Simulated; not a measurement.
# KBr (model cell, started as zinc blende): the cell at rest

Wanted: the relaxed cell of KBr (model cell, started as zinc blende).

Method: DFT PBEsol, scalar-relativistic, plane waves, PAW.

The structure was built from a prototype and need not be the compound's stable phase.

### 1. The structure

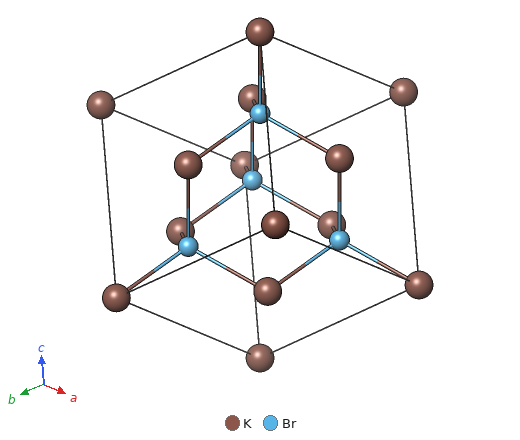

The cell as given, from a free direction (potassium brown, bromine blue). This picture shows the conventional cell, with its axes. Bonds to atoms that aren't drawn are left out. Some periodic images of atoms are drawn too.

### 2. Probe on a coarse mesh

First a cheap look: the gap decides the mesh and the occupations, the pressure tells how far the cell has to move.

Contents of input.yaml:

```yaml
crystal:
  lattice:
    - [0.0, 3.6253, 3.6253]
    - [3.6253, 0.0, 3.6253]
    - [3.6253, 3.6253, 0.0]
  atoms:
    - { symbol: K, position: [0.0, 0.0, 0.0] }
    - { symbol: Br, position: [0.25, 0.25, 0.25] }
kpoints:
  mp_grid: { grid: [4, 4, 4] }
hamiltonian:
  xc: pbesol
scf:
  occupations: { method: gaussian, width: 0.1 }
output:
  forces: true
  stress: true
  eigenvalues: true
```

The run is started by

```sh
$ dft run input.yaml --threads 4 --pin off --max-ram 7168MiB --backend cpu --events-out ev --progress --plain --runs-dir out
```

Numbers of over 12 decimals in the logs are rounded to 6 here.

What it wrote:

```text
Engine: dft, x86_64-unknown-linux-gnu
Pseudopotentials: kind: paw
Pseudopotential: K, paw, valence charge 9, recommended cutoff 420 eV (normal), K.paw
Pseudopotential: Br, paw, valence charge 7, recommended cutoff 420 eV (normal), Br.paw
Functional definition: PBEsol
  exchange = pbesol_x
  correlation = pbesol_c
Crystal: 2 atoms, lattice volume = 95.293 Å³
[...]
--- Band table (eV; the first three rows and the last of 8) ---
  k-point 0: bands = [... 4 lower, -12.0319, -0.9806, -0.9806, -0.9806, 3.4156, 7.7247, 7.7247, 8.7785]
  k-point 1: bands = [... 4 lower, -11.9104, -1.2102, -0.9690, -0.9690, 4.3381, 7.3618, 7.3618, 7.8450]
  k-point 2: bands = [... 4 lower, -11.8111, -1.3787, -0.9585, -0.9585, 5.6995, 6.2067, 7.3386, 7.3386]
  k-point 7: bands = [... 4 lower, -11.7300, -1.2408, -1.1745, -0.9742, 5.4501, 6.2977, 8.0347, 8.1481]
[key lines of the parts left out:]
SCF converged after 6 iterations
Free energy (F): -4255.750813 eV
Fermi energy:    1.232803 eV
P = ⅓ Tr σ = 0.2683 GPa (2.683 kbar)
```

The job ended after 5 s (4 threads of Intel Xeon Platinum 8259CL at 2.50GHz (Skylake/Cascade Lake), shared host; peak memory 0.56 GiB; 5.9 s of CPU time).

A gap read on the k-mesh alone can miss the band edges.

This step gave:

```
pressure           : 0.2683 GPa
gap on the k-mesh  : 4.372 eV
volume per atom    : 47.65 Å³
direct gap on mesh : 4.396 eV
```

The coarse mesh shows a gap of 4.37 eV and a pressure of 0.3 GPa.

### 3. Relaxation

The cell and atoms are relaxed, since residual forces and stress would shift the frequencies.

input.yaml, the sections that differ from step 2:

```yaml
kpoints:
  mp_grid: { grid: [6, 6, 6] }
scf:
  occupations: { method: gaussian, width: 0.02 }
output:
  forces: true
  stress: true
  eigenvalues: true
  write_density: true
  write_potential: true
  elf: true
  volumetric_format: npy
relax:
  adjacent_minimum: "off"
  f_tol: 0.005
  max_steps: 80
  cell: { stress_tol: 0.05 }
# crystal, hamiltonian: as in step 2
```

What it wrote:

```text
[...]
Crystal: 2 atoms, lattice volume = 95.293 Å³
Basis set: ecut = 420 eV, 1837 PW (Γ), exchange–correlation on 72×72×72 points (8 copies of the dense FFT grid, shifted against one another)
Bands: 12, of which v1, the nominal top of the filled ones, is band 8 counted from 1 (7 counted from 0)
Symmetry: 24 space group operations
[...]
k-points: 16 of 216 (time reversal used)
[...]
SCF iter   1: F=—  HF=-4255.751337 eV  |F-HF|=—  |Δ(HF+E_count)|=         —  Δρ=1.35e-3  dr2=1.03e-3  ethr=1.77e-3  ⟨swp⟩=6.8  Hψ=1399  notcnv=0
[...]
SCF iter   6: F=-4255.750852 eV  HF=-4255.750852 eV  |F-HF|=7.73e-11  |Δ(HF+E_count)|=   1.01e-7  Δρ=6.96e-7  dr2=4.11e-10  ethr=7.58e-11  ⟨swp⟩=6.1  Hψ=1159  notcnv=0
SCF 1 converged in 6 iterations: F = -4255.750852 eV  dr2 = 4.11e-10
[...]
relax step   1: F+E_penalty+E_count = -4255.75085192 eV  Δ(F+E_penalty+E_count) = +0.000e0 eV  max|allowed force component| = 4.742e-17 eV/Å  Δτ_max = 0.0000 Å  P = +0.268 GPa  Ω = 95.293 Å³  (6 SCF iters, dr2 threshold 1.00e-7 eV, accepted)
Crystal: 2 atoms, lattice volume = 96.312 Å³
Basis set: ecut = 420 eV, 1893 PW (Γ), exchange–correlation on 72×72×72 points (8 copies of the dense FFT grid, shifted against one another)
[...]
iter 1 solved again at ethr=5.57e-7 eV; its pass at ethr=3.10e-3 eV (dr2=8.91e-5 eV) is discarded
[...]
SCF iter   4: F=-4255.752150 eV  HF=-4255.752149 eV  |F-HF|=9.67e-8  |Δ(HF+E_count)|=   2.14e-6  Δρ=6.30e-6  dr2=6.93e-8  ethr=1.12e-9  ⟨swp⟩=8.2  Hψ=1555  notcnv=0
SCF 2 converged in 4 iterations: F = -4255.752150 eV  dr2 = 6.93e-8
relax step   2: F+E_penalty+E_count = -4255.75214951 eV  Δ(F+E_penalty+E_count) = -1.298e-3 eV  max|allowed force component| = 3.585e-17 eV/Å  Δτ_max = 0.0000 Å  P = +0.152 GPa  Ω = 96.312 Å³  energy of the carried Pulay correction = -3.419e-5 eV  (4 SCF iters, dr2 threshold 1.80e-7 eV, accepted)
Crystal: 2 atoms, lattice volume = 97.676 Å³
Basis set: ecut = 420 eV, 1917 PW (Γ), exchange–correlation on 72×72×72 points (8 copies of the dense FFT grid, shifted against one another)
[...]
SCF iter   5: F=-4255.752774 eV  HF=-4255.752774 eV  |F-HF|=2.08e-8  |Δ(HF+E_count)|=   2.15e-7  Δρ=2.40e-6  dr2=5.57e-9  ethr=3.60e-10  ⟨swp⟩=10.9  Hψ=1495  notcnv=0
SCF 3 converged in 5 iterations: F = -4255.752774 eV  dr2 = 5.57e-9
relax step   3: F+E_penalty+E_count = -4255.75277360 eV  Δ(F+E_penalty+E_count) = -6.241e-4 eV  max|allowed force component| = 3.065e-17 eV/Å  Δτ_max = 0.0000 Å  P = +0.007 GPa  Ω = 97.676 Å³  energy of the carried Pulay correction = -7.942e-5 eV  (5 SCF iters, dr2 threshold 5.77e-8 eV, accepted)
[...]
SCF iter   1: F=—  HF=-4255.752850 eV  |F-HF|=—  |Δ(HF+E_count)|=         —  Δρ=1.12e-5  dr2=2.00e-8  ethr=6.45e-7  ⟨swp⟩=3.1  Hψ=1942  notcnv=0
eigensolver tolerance schedule: the retry pair's looser diagonalisation over-reported the residual by 5149.59 of it (diagonalisation noise at an unbounded share of the residual, at the tolerance the schedule requests for it); recorded, not acted on — ethr = c·dr2/N_el stays at c = 1.0e-1
[...]
SCF iter   2: F=—  HF=-4255.752850 eV  |F-HF|=—  |Δ(HF+E_count)|=   2.66e-9  Δρ=6.01e-6  dr2=5.91e-9  ethr=1.25e-10  ⟨swp⟩=3.1  Hψ=426  notcnv=0
[...]
SCF iter   5: F=-4255.752851 eV  HF=-4255.752851 eV  |F-HF|=1.82e-11  |Δ(HF+E_count)|=  1.16e-10  Δρ=9.52e-8  dr2=5.18e-12  ethr=1.00e-12  ⟨swp⟩=6.2  Hψ=886  notcnv=0
SCF 4 converged in 5 iterations: F = -4255.752851 eV  dr2 = 5.18e-12
relax step   4: F+E_penalty+E_count = -4255.75285064 eV  Δ(F+E_penalty+E_count) = -7.705e-5 eV  max|allowed force component| = 3.469e-17 eV/Å  Δτ_max = 0.0000 Å  P = +0.007 GPa  Ω = 97.676 Å³  stress off target by 6.59e-3 GPa  SCF on the basis re-selected at this cell (its energy is not comparable with the rows above)  (5 SCF iters)
basis re-selected at this cell: Δ(F+E_penalty+E_count) = -7.705e-5 eV, ΔP = -0.000 GPa vs the last step (what re-selecting the basis moved, of the pressure what is left beyond the Pulay correction that the steps carried, after the strain that the cell walked since its last selection, with what the two solves' SCF thresholds leave and, on support functions, any second-order correction that the steps lacked; it is no m [...]
SCF converged after 5 iterations
Free energy (F): -4255.752851 eV
[...]
Internal energy: -4255.752851 eV  (E = F + TS)
E sigma→0 (E₀):  -4255.752851 eV
Fermi energy:    1.102944 eV
[...]
--- Stress (GPa, compression-positive) ---
        0.006593      -0.000000      -0.000000
       -0.000000       0.006593       0.000000
       -0.000000       0.000000       0.006593
  P = ⅓ Tr σ = 0.0066 GPa (0.066 kbar)
--- Band table (eV; the first three rows and the last of 16) ---
  k-point 0: bands = [... 4 lower, -12.2016, -1.0849, -1.0849, -1.0849, 3.2706, 7.5783, 7.5783, 8.5980]
  k-point 1: bands = [... 4 lower, -12.1390, -1.2050, -1.0799, -1.0799, 3.7120, 7.3304, 7.3304, 8.2604]
  k-point 2: bands = [... 4 lower, -12.0341, -1.3955, -1.0706, -1.0706, 4.6919, 6.9841, 7.1773, 7.1773]
  k-point 15: bands = [... 4 lower, -11.9137, -1.4197, -1.1904, -1.0835, 5.2547, 6.1525, 7.9466, 7.9842]
--- Relaxed structure (3 steps of the walk, 3 accepted, 1 SCFs on fresh bases) ---
  F+E_penalty+E_count = -4255.75285064 eV   max|allowed force component| = 3.469e-17 eV/Å   (the final SCF, on the basis selected at the relaxed cell)
  cell:  # Å, volume = 97.6758 Å³
    - [0, 3.655266, 3.655266]
    - [3.655266, 0, 3.655266]
    - [3.655266, 3.655266, 0]
  atoms:
    - { symbol: K, position: [0, 0, 0] }
    - { symbol: Br, position: [0.25, 0.25, 0.25] }
```

Wall time 3.4 s (4 threads); peak memory 0.61 GiB.

The steps of the relaxation:

| step | energy less that of the first step (eV) | largest force component (eV/Å) | pressure (GPa) | volume (Å³) |
| --- | --- | --- | --- | --- |
| 1 | 0.0000 | 0.0000 | 0.27 | 95.29 |
| 2 | -0.0013 | 0.0000 | 0.15 | 96.31 |
| 3 | -0.0019 | 0.0000 | 0.01 | 97.68 |
| 4* | -0.0020 | 0.0000 | 0.01 | 97.68 |

Relaxation steps marked * repeat the geometry before them on a plane-wave basis chosen anew for their cell, so energy and pressure can jump there.

The run keeps the 24 symmetry operations that it works with, so distortions that break them were not tested.

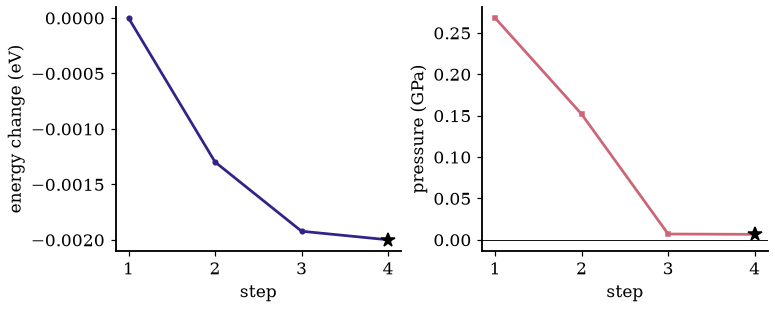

Energy and pressure along the relaxation. Stars mark steps on a basis chosen anew.

| conventional cell, symmetrised | before | after | change |
| --- | --- | --- | --- |
| a (Å) | 7.251 | 7.311 | +0.8 % |
| b (Å) | 7.251 | 7.311 | +0.8 % |
| c (Å) | 7.251 | 7.311 | +0.8 % |
| volume (Å³/atom) | 47.65 | 48.84 | +2.5 % |

The relaxed structure:

```
K Br
1.0
     0.00000    3.65527    3.65527
     3.65527    0.00000    3.65527
     3.65527    3.65527    0.00000
K Br
1 1
Direct
  0.00000 0.00000 0.00000
  0.25000 0.25000 0.25000
```

This step gave:

```
pressure           : 0.006593 GPa
gap on the k-mesh  : 4.336 eV
volume per atom    : 48.84 Å³
direct gap on mesh : 4.355 eV
```

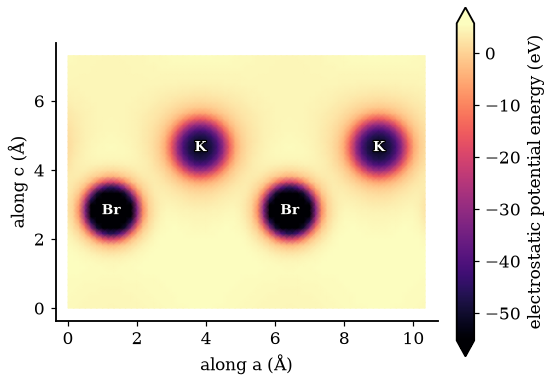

Electrostatic potential energy in the ac plane of a cell with a along [110], b along [-110] and c along [001] of the cube at fractional y = 0.000, with atoms of K and Br within 0.2 Å of it. With pseudopotentials it is smooth inside the atoms' cores, unlike the true potential. The map starts off the cell's origin, so that atoms lie inside it.

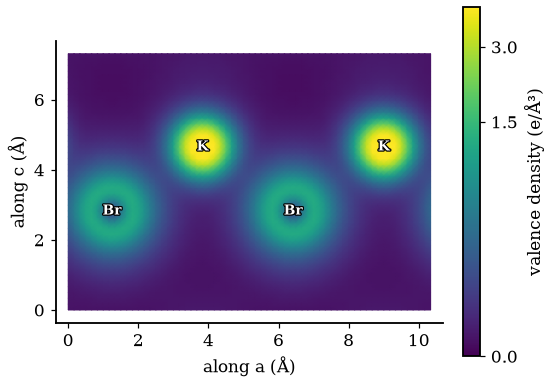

Valence density in the ac plane of a cell with a along [110], b along [-110] and c along [001] of the cube at fractional y = 0.000, with atoms of K and Br within 0.2 Å of it. It is the smooth field of the valence electrons, not physical close to the nuclei. The map starts off the cell's origin, so that atoms lie inside it. The colour scale is stretched toward low values.

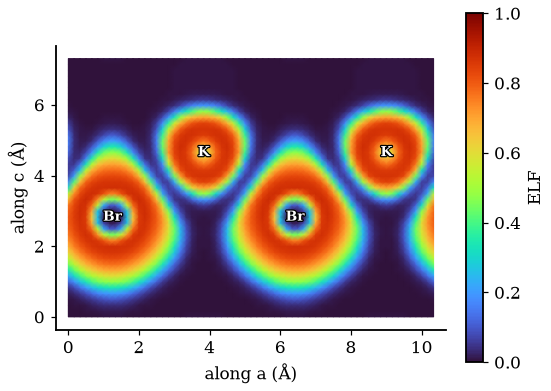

ELF in the ac plane of a cell with a along [110], b along [-110] and c along [001] of the cube at fractional y = 0.000, with atoms of K and Br within 0.2 Å of it. It is the smooth field of the valence electrons, not physical close to the nuclei. The map starts off the cell's origin, so that atoms lie inside it.

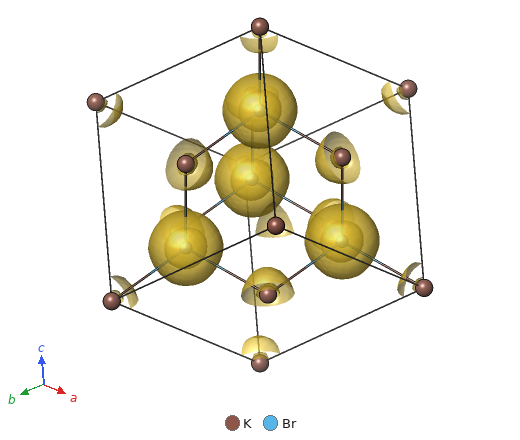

Surface of ELF = 0.8. Bonds to atoms that aren't drawn are left out.

In this step the volume went from 47.65 to 48.84 Å³/atom.

### 4. Tight relaxation

Phonons need a cell at rest on their own settings, so the relaxation is repeated with tight tolerances on forces and stress on the k mesh and occupations of the first response run.

Contents of input.yaml:

```yaml
crystal:
  lattice:
    - [0.0, 3.6552659044, 3.6552659044]
    - [3.6552659044, 0.0, 3.6552659044]
    - [3.6552659044, 3.6552659044, 0.0]
  atoms:
    - { symbol: K, position: [0.0, 0.0, 0.0] }
    - { symbol: Br, position: [0.25, 0.25, 0.25] }
kpoints:
  mp_grid: { grid: [8, 8, 8] }
hamiltonian:
  xc: pbesol
scf:
  occupations: { method: fixed }
output:
  forces: true
  stress: true
  eigenvalues: true
relax:
  adjacent_minimum: "off"
  f_tol: 0.001
  max_steps: 60
  cell: { stress_tol: 0.01 }
```

What it wrote:

```text
[...]
Crystal: 2 atoms, lattice volume = 97.676 Å³
Basis set: ecut = 420 eV, 1917 PW (Γ), exchange–correlation on 72×72×72 points (8 copies of the dense FFT grid, shifted against one another)
Bands: 12, of which v1, the nominal top of the filled ones, is band 8 counted from 1 (7 counted from 0)
Symmetry: 24 space group operations
[...]
k-points: 29 of 512 (time reversal used)
[...]
k-point 28: bands = [... 4 lower, -11.9124, -1.3390, -1.2743, -1.0854, 5.3275, 6.1595, 7.8322, 7.9096]
--- Relaxed structure (1 steps of the walk, 1 accepted, 1 SCFs on fresh bases) ---
[...]
cell:  # Å, volume = 97.6758 Å³
    - [0.0, 3.6552659044, 3.6552659044]
    - [3.6552659044, 0.0, 3.6552659044]
    - [3.6552659044, 3.6552659044, 0.0]
  atoms:
    - { symbol: K, position: [0.0, 0.0, 0.0] }
    - { symbol: Br, position: [0.250000, 0.250000, 0.250000] }
[key lines of the parts left out:]
SCF converged after 5 iterations
Free energy (F): -4255.752851 eV
Fermi energy:    -1.064508 eV
P = ⅓ Tr σ = 0.0066 GPa (0.066 kbar)
```

It took 2.1 s on 4 threads; peak memory 0.63 GiB.

Little changed from the start: no atom moved by 0.005 Å and no cell edge by 0.1 %.

This step gave:

```yaml
pressure: 0.006592 GPa
gap_on_the_k_mesh: 4.335 eV
```

The forces vanish by symmetry and the pressure is 0.007 GPa, within the tolerances set. The cell now holds 48.84 Å³/atom.

### 5. Outcome

- space group after relaxation (within 0.01 Å): F-43m
- lattice constant a: 7.311 Å
- lattice constant b: 7.311 Å
- lattice constant c: 7.311 Å
- volume per atom: 48.8 Å³
- gap on the k-mesh: 4.34 eV

The forces vanish by symmetry and the pressure is 0.007 GPa, within the tolerances set. The cell now holds 48.84 Å³/atom. The relaxation keeps the symmetry of its start, so it says nothing on stability against lower symmetry. The starting cell was built on a prototype and not taken from a measurement, so the phase need not exist.

[Logs are printed without paths, hosts, clocks, repeated set-up lines and the standing remarks that a program may print on its own settings, such as how far it seeks lower states.]

[Hosts, paths, dates, database ids (printed as entryN), source tags and the programs' standing remarks are cut or masked in the printed files.]
